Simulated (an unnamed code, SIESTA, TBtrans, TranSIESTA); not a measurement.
# 2 layers of Ca in Na(110), on the host's in-plane sites: electron transport, part 2 of 5

Which level of theory is enough for the transmission of 2 layers of Ca in Na(110), on the host's in-plane sites? The current runs along the third cell vector; the first and last atoms are layers of the leads.

SIESTA 5.4.2, TranSIESTA 5.4.2, TBtrans 5.4.2 and the unnamed code; PBE, numerical atomic orbitals (DZP), PseudoDojo norm-conserving files converted to PSML; other levels are named step by step (the session's first sound run).

So far. Step 2 (One principal layer of the lead): SIESTA lists orbital radii in bohr. The longest on the lead's atoms, 8.81 bohr, is 4.66 Å, so two such orbitals overlap up to 9.32 Å; the nearest atoms of layers two apart are 15.00 Å apart. The projectors of the pseudopotentials let the Hamiltonian reach a little farther than the overlap. Step 3 (Self-consistent junction, 0 V, case PBE, DZP): The open region is not held to a fixed charge; it ends 1.8e-4 electron under neutrality, which is small.

### Step 4. T(E) at 0 V, case PBE, DZP

This step: PBE, numerical atomic orbitals (DZP), PseudoDojo norm-conserving files converted to PSML; open system by non-equilibrium Green functions (TBtrans 5.4.2).

With the Hamiltonian fixed, the transmission follows on an energy grid along the real axis; no further self-consistency is needed.

Input file TBT.fdf:

```
TS.Voltage 0 eV
%block TBT.k
  12 0 0 0.0
  0 14 0 0.0
  0 0 1 0.0
%endblock TBT.k
%block TBT.Contour.line
  from -1.02 eV to 1.02 eV
  delta 0.04 eV
  method mid-rule
%endblock TBT.Contour.line
TBT.T.Bulk true
TBT.DOS.Gf true
TBT.T.Eig 0
TBT.Elecs.Eta 0.0001 eV
%include DEV.fdf
```

Command:

```console
$ OMP_NUM_THREADS=1 mpirun -n 4 tbtrans TBT.fdf > dzp.tbt0.out
```

Numbers of over 12 decimals in the logs are rounded to 6 here.

The program printed:

```text
[set-up: chosen lines alone; mixer, timer, moment and ruler lines and repeats of a warning are left out throughout]
                           *  WELCOME TO TBtrans  *
reinit: Reading from file TBT.fdf
reinit: System Label: DEV
tbt: Number of transport k-points = 86
tbt: Electronic temperature (reference)             =  300.0000 K
tbt: No applied bias
tbt:           >> Electrodes <<
tbt: >> Left
tbt:   Chemical shift                               =    0.000000 eV
tbt:   Electronic temperature                       =  300.000000 K
tbt:   Electrode self-energy imaginary Eta          =  0.1000E-03 eV
tbt: >> Right
tbt:   Chemical shift                               =    0.000000 eV
tbt:   Electronic temperature                       =  300.000000 K
tbt:   Electrode self-energy imaginary Eta          =  0.1000E-03 eV
ts:              >> TBtrans contour <<
 Left principal cell is perfect!
 Right principal cell is perfect!
Region (6): [A]-device
  [ 5 -- 10 ]
  [ 1 -- 4 ]
  [ 5 -- 6 ]
  [ 11 -- 14 ]
  [ 9 -- 10 ]
Region (4): [TRI] device region
tbt: Estimated file size of DEV.TBT.nc: 2.165 MB
[...]
Currents (ensure entire Fermi function window):
Left -> Right, V [V] / I [A]:  0.00000     V /  0.00000     A
Left -> Right, V [V] / P [W]:  0.00000     V /  0.00000     W
```

Numbers from this step:

```
transmission at the Fermi level : 0.7265
open channels of the lead       : 0.8625
conductance                     : 0.7275 G₀
conductance per area            : 4.52e14 S/m²
thermopower                     : -3.115 μV/K
```

One spin. Transmission against energy, zero at the Fermi level:

| energy (eV) | transmission |
| --- | --- |
| -1.000 | 0.491 |
| -0.800 | 0.548 |
| -0.600 | 0.593 |
| -0.400 | 0.644 |
| -0.200 | 0.679 |
| 0.000 | 0.726 |
| 0.200 | 0.771 |
| 0.400 | 0.784 |
| 0.600 | 0.795 |
| 0.640 | 0.795 |
| 0.800 | 0.773 |
| 1.000 | 0.652 |

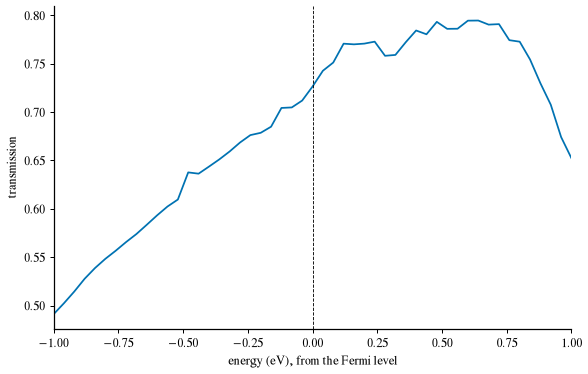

Transmission, plotted against energy.

At the mean Fermi level; k in fractions of b1, b2. Transmission by k, the first 40 of 86 rows:

| k1 | k2 | weight | t |
| --- | --- | --- | --- |
| -0.4167 | 2.00e-17 | 0.0119 | 0.817 |
| -0.3333 | 2.87e-17 | 0.0119 | 0.9622 |
| -0.25 | 1.27e-17 | 0.0119 | 0.9283 |
| -0.1667 | 1.44e-17 | 0.0119 | 0.9256 |
| -0.08333 | 7.19e-18 | 0.0119 | 0.923 |
| 0 | 0 | 0.005952 | 0.9205 |
| 0.5 | -2.55e-17 | 0.005952 | 0.3747 |
| -0.4167 | 0.07143 | 0.0119 | 0.7762 |
| -0.3333 | 0.07143 | 0.0119 | 0.9999 |
| -0.25 | 0.07143 | 0.0119 | 0.9432 |
| -0.1667 | 0.07143 | 0.0119 | 0.9284 |
| -0.08333 | 0.07143 | 0.0119 | 0.9275 |
| 0 | 0.07143 | 0.0119 | 0.9244 |
| 0.08333 | 0.07143 | 0.0119 | 0.9224 |
| 0.1667 | 0.07143 | 0.0119 | 0.9245 |
| 0.25 | 0.07143 | 0.0119 | 0.9266 |
| 0.3333 | 0.07143 | 0.0119 | 0.9385 |
| 0.4167 | 0.07143 | 0.0119 | 0.9965 |
| 0.5 | 0.07143 | 0.0119 | 0.8689 |
| -0.4167 | 0.1429 | 0.0119 | 1.58e-7 |
| -0.3333 | 0.1429 | 0.0119 | 0.2185 |
| -0.25 | 0.1429 | 0.0119 | 0.9887 |
| -0.1667 | 0.1429 | 0.0119 | 0.9409 |
| -0.08333 | 0.1429 | 0.0119 | 0.9319 |
| 0 | 0.1429 | 0.0119 | 0.9297 |
| 0.08333 | 0.1429 | 0.0119 | 0.9268 |
| 0.1667 | 0.1429 | 0.0119 | 0.9251 |
| 0.25 | 0.1429 | 0.0119 | 0.9268 |
| 0.3333 | 0.1429 | 0.0119 | 0.934 |
| 0.4167 | 0.1429 | 0.0119 | 0.9726 |
| 0.5 | 0.1429 | 0.0119 | 0.9086 |
| -0.4167 | 0.2143 | 0.0119 | 0.2427 |
| -0.3333 | 0.2143 | 0.0119 | 1.28e-7 |
| -0.25 | 0.2143 | 0.0119 | 0.863 |
| -0.1667 | 0.2143 | 0.0119 | 0.9909 |
| -0.08333 | 0.2143 | 0.0119 | 0.9507 |
| 0 | 0.2143 | 0.0119 | 0.9367 |
| 0.08333 | 0.2143 | 0.0119 | 0.9309 |
| 0.1667 | 0.2143 | 0.0119 | 0.9272 |
| 0.25 | 0.2143 | 0.0119 | 0.9267 |

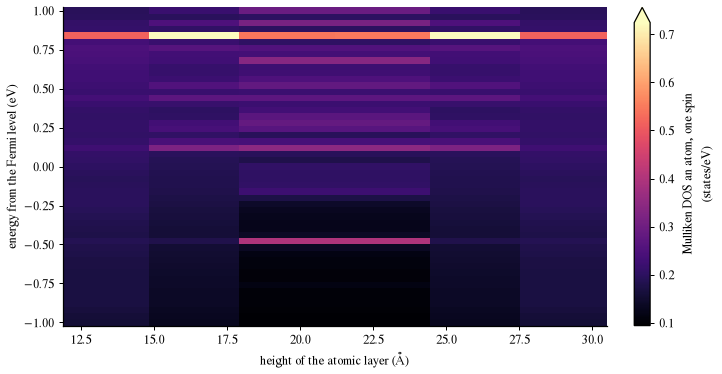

Mulliken DOS an atom, one spin over height of the atomic layer and energy from the Fermi level.

One spin. Table of open channels of the lead by energy, zero at the Fermi level:

| energy (eV) | open channels of the lead |
| --- | --- |
| -1.000 | 0.589 |
| -0.800 | 0.636 |
| -0.600 | 0.684 |
| -0.400 | 0.744 |
| -0.200 | 0.803 |
| 0.000 | 0.863 |
| 0.200 | 0.898 |
| 0.400 | 0.946 |
| 0.600 | 1.02 |
| 0.800 | 1.05 |
| 1.000 | 0.910 |

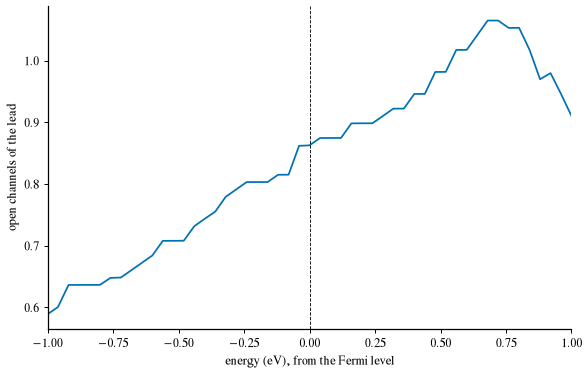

Open channels of the lead, plotted against energy.

The density of states, device has structure finer than the step of the table below, so its rows give means over 0.1 eV, whole bins alone (the curve runs from -1 to 1 eV). Peaks (eV: height): -0.48: 1.53, 0.12: 1.79, 0.84: 3.96.

One spin; device region. Table of density of states, device by energy, zero at the Fermi level; means over each step:

| energy (eV) | density of states, device (states/eV) |
| --- | --- |
| -0.9 | 0.805 |
| -0.8 | 0.830 |
| -0.7 | 0.839 |
| -0.6 | 0.867 |
| -0.5 | 1.14 |
| -0.4 | 0.963 |
| -0.3 | 0.966 |
| -0.2 | 1.10 |
| -0.1 | 1.16 |
| 0.0 | 1.17 |
| 0.1 | 1.42 |
| 0.2 | 1.35 |
| 0.3 | 1.38 |
| 0.4 | 1.36 |
| 0.5 | 1.43 |
| 0.6 | 1.37 |
| 0.7 | 1.48 |
| 0.8 | 2.03 |
| 0.9 | 1.74 |

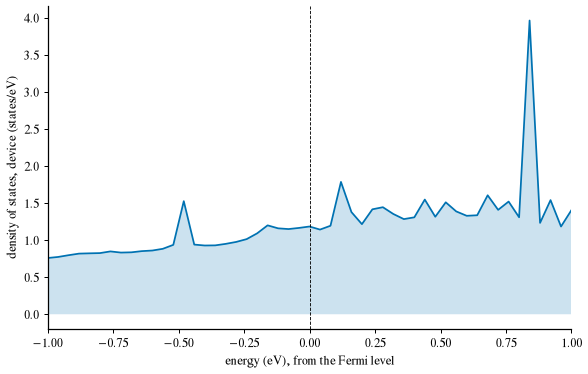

Density of states, device against energy.

The conductance is 0.727 G0. By hand: With G0 = 2e²/h = 77.48 µS, G = 0.727 × 77.48 µS = 56.4 µS, a resistance of 17.7 kΩ a cell. Mott's formula S = −(π²k²T/3e) d ln T/dE has the factor 7.33 µV/K × eV at 300 K; T(−0.05 eV) = 0.7102 and T(+0.05 eV) = 0.7449 give a slope of 0.477 per eV and S ≈ -3.50 µV/K, against -3.11 from the full integral. Per area that is a resistance of 0.00221 Ω µm², or 0.345 fΩ m² once the contact resistance of the lead's 0.8617 channels (thermal mean) is taken off.

### Step 5. The same cell by plane waves

This step: PBE, plane waves with PAW; transmission by layers (unnamed code).

Plane waves have no basis tied to the atoms, so this run checks the orbital bases from outside. It uses PAW potentials and a periodic cell whose end atoms stand for the leads. Level: PBE, plane waves with PAW; transmission by layers.

Input file input.yaml:

```yaml
crystal:
  lattice:
    - [4.2, 0.0, 0.0]
    - [2.1, 2.969848481, 0.0]
    - [0.0, 0.0, 42.3804131828]
  atoms:
    - { symbol: Na, position: [0.0, 0.0, 0.035037984] }
    - { symbol: Na, position: [0.5, 0.0, 0.1051139521] }
    - { symbol: Na, position: [0.0, 0.0, 0.1751899202] }
    - { symbol: Na, position: [0.5, 0.0, 0.2452658882] }
    - { symbol: Na, position: [0.0, 0.0, 0.3153418563] }
    - { symbol: Na, position: [0.5, 0.0, 0.3854178244] }
    - { symbol: Ca, position: [0.0, 0.0, 0.4602279042] }
    - { symbol: Ca, position: [0.5, 0.0, 0.5397720958] }
    - { symbol: Na, position: [0.0, 0.0, 0.6145821756] }
    - { symbol: Na, position: [0.5, 0.0, 0.6846581437] }
    - { symbol: Na, position: [0.0, 0.0, 0.7547341118] }
    - { symbol: Na, position: [0.5, 0.0, 0.8248100798] }
    - { symbol: Na, position: [0.0, 0.0, 0.8948860479] }
    - { symbol: Na, position: [0.5, 0.0, 0.964962016] }
kpoints:
  mp_grid: { grid: [6, 8, 1] }
hamiltonian:
  xc: pbe
scf:
  occupations: { method: fermi_dirac, width: 0.05 }
output:
  transmission: { leads: [[0, 2]], e_range: [-1.0, 1.0], de: 0.04, kmesh: [12, 14] }
  write_potential: true
  write_density: true
  volumetric_format: npy
```

Command:

```console
$ dft run input.yaml --threads 4 --pin off --max-ram 8192MiB --backend cpu --events-out ev --progress --plain --runs-dir out
```

The program printed:

```text
Warning: crystal.symmetry: narrowed to the stabiliser of the k-point mesh — unitary ops 8 → 4; excluded 4 operations that carry a point of the 6×8×1 mesh (shift [0, 0, 0]) off the mesh (the run samples exactly the mesh kpoints.mp_grid names, as under crystal.symmetry.detect: false, and its converged state has the mesh's symmetry, not the crystal's; ε∞, the Born charges and the force constants of a linear response (`dielectric:` by the response, `phonons.method: dfpt`) are averaged over those of the crystal's operations that the state keeps within a tolerance, where `mesh_tensors`, `unaveraged_element` or `gamma_mean_max_change_ev_ang2` stands beside them; [rest of the remark cut]
Engine: dft, aarch64-unknown-linux-gnu
Pseudopotentials: kind: paw
Pseudopotential: Na, paw, valence charge 9, recommended cutoff 420 eV (normal), Na.paw
Pseudopotential: Ca, paw, valence charge 10, recommended cutoff 420 eV (normal), Ca.paw
Functional definition: PBE
  parameter kappa = 0.804
  parameter beta = 0.066725
  exchange = pbe_x(kappa = kappa, mu = beta*pi^2/3)
  correlation = pbe_c(beta = beta)
Crystal: 14 atoms, lattice volume = 528.626 Å³
Basis set: ecut = 420 eV, 10143 PW (Γ)
Bands: 78, of which v1, the nominal top of the filled ones, is band 64 counted from 1 (63 counted from 0)
Symmetry: 4 space group operations
k-points: 26 of 48
Non-local potential: Na, projectors of the file, l = 0: 3, l = 1: 2, l = 2: 1
Non-local potential: Ca, projectors of the file, l = 0: 3, l = 1: 2, l = 2: 2
PAW form: soft (Blöchl's): semilocal exchange-correlation on the pseudo side does not see the compensation charge
PAW one-centre angular grid: Na, 110 points (default); XC on 64 Gauss nodes
PAW one-centre angular grid: Ca, 110 points (default); XC on 64 Gauss nodes
Initial density: superposition of atomic densities (neutral atoms: chi_scale 0, normalization atom), corrected by the library's trained network
Initial wavefunctions: pseudopotential atomic-orbital guess
Functional: x = pbe(κ = 0.804, μ = 0.219515), c = pbe(β = 0.066725)
SCF iter   1: F=—  HF=-21470.659098 eV  |F-HF|=—  |Δ(HF+E_count)|=         —  Δρ=3.28e-3  dr2=9.99e0  ethr=1.77e-3  ⟨swp⟩=9.4  Hψ=10064  notcnv=0  defer=14
preconditioner: auto → Kerker (q_TF=auto, 2.154 Å⁻¹)  [metal: Δε(μ)=0.024 eV  Ē_g=2.775 eV  σ=0.050 eV  W_gap=0.12  n_scr=98 (ndim 8)  ℏωp=6.5 eV  f_vac=0.000  D(μ)=7.10/eV (n_scr^D=20)]
SCF iter   2: F=—  HF=-21470.595120 eV  |F-HF|=—  |Δ(HF+E_count)|=   6.40e-2  Δρ=1.56e-3  dr2=2.54e0  ethr=1.77e-3  ⟨swp⟩=1.2  Hψ=2345  notcnv=0  defer=23
SCF iter   3: F=—  HF=-21470.570403 eV  |F-HF|=—  |Δ(HF+E_count)|=   2.47e-2  Δρ=3.86e-4  dr2=4.72e-2  ethr=1.77e-3  ⟨swp⟩=1.0  Hψ=1973  notcnv=0  defer=23
SCF iter   4: F=—  HF=-21470.569843 eV  |F-HF|=—  |Δ(HF+E_count)|=   5.60e-4  Δρ=1.75e-4  dr2=5.86e-4  ethr=3.68e-5  ⟨swp⟩=1.4  Hψ=1994  notcnv=0  defer=48
SCF iter   5: F=—  HF=-21470.569835 eV  |F-HF|=—  |Δ(HF+E_count)|=   8.83e-6  Δρ=9.71e-5  dr2=1.42e-4  ethr=4.58e-7  ⟨swp⟩=2.4  Hψ=3451  notcnv=0  defer=48
SCF iter   6: F=—  HF=-21470.569812 eV  |F-HF|=—  |Δ(HF+E_count)|=   2.27e-5  Δρ=2.24e-5  dr2=6.47e-5  ethr=1.11e-7  ⟨swp⟩=2.3  Hψ=3490  notcnv=0  defer=48
SCF iter   7: F=—  HF=-21470.570026 eV  |F-HF|=—  |Δ(HF+E_count)|=   2.14e-4  Δρ=7.14e-6  dr2=1.17e-5  ethr=5.06e-8  ⟨swp⟩=1.0  Hψ=2026  notcnv=0  defer=50
SCF iter   8: F=—  HF=-21470.570026 eV  |F-HF|=—  |Δ(HF+E_count)|=   2.82e-7  Δρ=2.66e-6  dr2=3.37e-7  ethr=9.17e-9  ⟨swp⟩=1.1  Hψ=1977  notcnv=0  defer=50
SCF iter   9: F=—  HF=-21470.570026 eV  |F-HF|=—  |Δ(HF+E_count)|=   2.10e-8  Δρ=8.61e-7  dr2=1.44e-7  ethr=7.81e-11  ⟨swp⟩=10.0  Hψ=6094  notcnv=0
SCF iter  10: F=-21470.570026 eV  HF=-21470.570026 eV  |F-HF|=2.63e-9  |Δ(HF+E_count)|=   2.74e-9  Δρ=4.80e-7  dr2=3.53e-9  ethr=7.81e-11  ⟨swp⟩=2.0  Hψ=3558  notcnv=0
SCF 1 converged in 10 iterations: F = -21470.570026 eV  dr2 = 3.53e-9
  greatest PAW one-centre occupation: 0.999 electrons in one spin orbital (limit 2), on the Na atom at site 8 (counted from 0), in its partial waves of l = 0
transmission: 512 of 5074 steps passed
transmission: 1019 of 5074 steps passed
[...]
transmission: 5074 of 5074 steps passed
SCF converged after 10 iterations
Free energy (F): -21470.570026 eV
Harris-Foulkes:  -21470.570026 eV  (|F-HF|=2.63e-9)
Internal energy: -21470.506830 eV  (E = F + TS)
E sigma→0 (E₀):  -21470.538428 eV
Entropy (-TS):   -0.063196 eV (-4.514 meV/atom)
Fermi energy:    2.252377 eV
--- Per-component energies (eV) ---
  E_band       = -3241.297359
  E_kinetic    = 1993.154516
  E_local      = -19015.808324  (includes V_loc(G=0)·N_el)
  E_nonlocal   = 1508.727091
  E_hartree    = 6905.341418
  E_xc         = -732.017867
  E_vxc        = -930.099422  (∫ρ·V_xc dr)
  E_paw        = -4874.454864  (= ΣΔE_a)
  E_vpaw       = -607.953684  (= ΣTr[D̂ρ^β])
  E_aug_tail   = -0.000401  (compensation charges beyond the density's cutoff)
  E_ewald      = -7255.448401
  E_smearing   = -0.063196  (= −TS)
  E_closure    = 0.000000  (closes the sum)
  Σ components = -21470.570026   (vs F -21470.570026, Δ=0.00e0)
--- Band table (eV; the first three rows and the last of 26) ---
  k-point 0: bands = [... 60 lower, -0.7507, -0.3853, -0.3097, 0.1822, 0.2983, 0.9163, 1.0414, 1.7668, ... 10 higher]
  k-point 1: bands = [... 60 lower, -0.4773, -0.1082, -0.0411, 0.4587, 0.5559, 1.1906, 1.2800, 2.0305, ... 10 higher]
  k-point 2: bands = [... 60 lower, 0.3318, 0.6999, 0.7487, 1.2636, 1.3008, 1.9570, 1.9828, 2.7445, ... 10 higher]
  k-point 25: bands = [... 60 lower, 2.2152, 2.2152, 2.3199, 2.3199, 2.4304, 2.4304, 2.6505, 2.6505, ... 10 higher]
--- Transmission ---
  basis      : 103 plane waves across, 59 finite elements along
  points     : 86, standing for a mesh of 12 x 14
  energies   : 51 from -1.000000 to 1.000000 eV about the Fermi level, 0.040000 eV apart; the leads are filled to 0.000000 eV, and channels, transmission and decay are at 0.000000 eV
  crystal 0  : Na2, at the sites [0, 2], period 5.9397 Å, over 35.64 Å; its Hamiltonian steps by up to 6.9 meV
    offset         : up to 0.0000 Å between an atom of the period and one for which it stands
    channels       : 8.630952e-1 a spin
    conductance    : none, the energies end too early or step too widely for 300 K: set another output.transmission.e_range or a lower de, or, where they end at an eighth of basis.ecutwfc, a higher one
    slowest decay  : 0.0630 /Å at (-0.4167, 0.1429)
  junction   : crystal 0 to crystal 0, 2.97 to 39.41 Å
    transmission   : 7.342292e-1 a spin
    conductance    : none, the energies end too early or step too widely for 300 K: set another output.transmission.e_range or a lower de, or, where they end at an eighth of basis.ecutwfc, a higher one
```

Wall time 3.3 min (4 threads); peak memory 1.4 GiB; 12 min of CPU time.

In the SCF lines HF is the Harris–Foulkes energy and dr2 the Hartree energy of the density residual, in eV; the loop may stop once dr2 is under the threshold and the program's other checks hold. Hψ counts applications of the Hamiltonian.

This step gave:

| Quantity | Value |
| --- | --- |
| free energy | -21470.5700 eV |
| transmission at the Fermi level | 0.7342 |

One spin. Table of transmission by energy, zero at the Fermi level:

| energy (eV) | transmission |
| --- | --- |
| -1.000 | 0.529 |
| -0.800 | 0.588 |
| -0.600 | 0.634 |
| -0.400 | 0.674 |
| -0.200 | 0.719 |
| 0.000 | 0.734 |
| 0.040 | 0.743 |
| 0.200 | 0.691 |
| 0.400 | 0.666 |
| 0.600 | 0.789 |
| 0.720 | 0.803 |
| 0.800 | 0.749 |
| 1.000 | 0.558 |

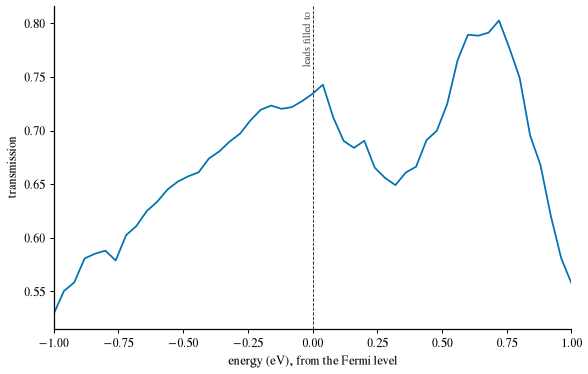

Transmission against energy.

One spin. Open channels of the lead against energy, zero at the Fermi level:

| energy (eV) | open channels of the lead |
| --- | --- |
| -1.000 | 0.589 |
| -0.920 | 0.613 |
| -0.800 | 0.637 |
| -0.720 | 0.649 |
| -0.600 | 0.685 |
| -0.520 | 0.708 |
| -0.400 | 0.744 |
| -0.320 | 0.780 |
| -0.200 | 0.804 |
| -0.120 | 0.815 |
| 0.000 | 0.863 |
| 0.120 | 0.875 |
| 0.200 | 0.899 |
| 0.320 | 0.923 |
| 0.400 | 0.935 |
| 0.480 | 0.982 |
| 0.600 | 1.04 |
| 0.720 | 1.07 |
| 0.800 | 1.05 |
| 0.880 | 0.994 |
| 1.000 | 0.911 |

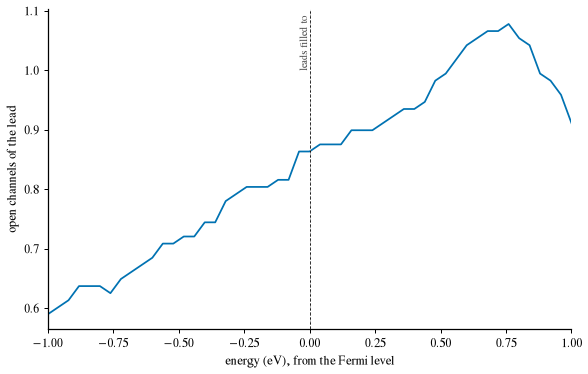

Open channels of the lead against energy.

The transmission at the Fermi level is 0.734.

At the Fermi level the transmission is 0.734.

(Continued in part 3 of 5.)

[Logs are printed without paths, hosts, clocks, repeated set-up lines and the standing remarks that a program may print on its own settings, such as how far it seeks lower states.]

[Hosts, paths, dates, database ids (printed as entryN), source tags and the programs' standing remarks are cut or masked in the printed files.]

[The hand estimate by Mott's formula is printed only where it lies within 25 % of the full integral.]
